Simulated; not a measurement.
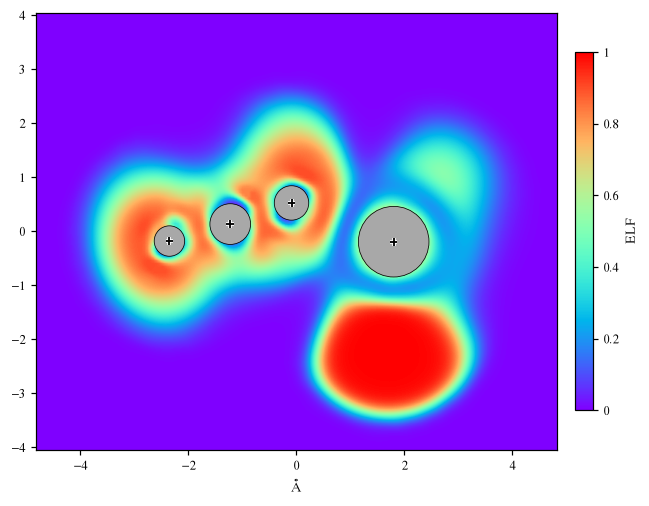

The electron localisation function on a plane through atoms (crosses mark nuclei in the plane; grey discs cover the cores).

Method: RKS PBE0-D4/def2-TZVPP.

Candidates:
A. CH3NOSn (SMILES O=C=[N][SnH3])
B. C3H9AlO (SMILES CC(C)[O][AlH2])
C. C4H4Sn (SMILES C#[C][SnH2][C]#C)

Which candidate gave the map?

Candidate A: CH3NOSn on the plane of atoms C2, N3 and Sn4, which holds O, C, N and Sn. C–O (1.17 Å): the ELF peaks at about 0.85 between the atoms: a multiple bond. C–N (1.20 Å): the ELF peaks at about 0.85 between the atoms (a multiple bond).

Cost: 3 timed runs behind this (PBE0-D4/def2-TZVPP single point) took 1.3 to 3.9 s of wall time each, on 4 threads of Arm Neoverse V1 or Arm Neoverse V2. Shared hosts; development build.
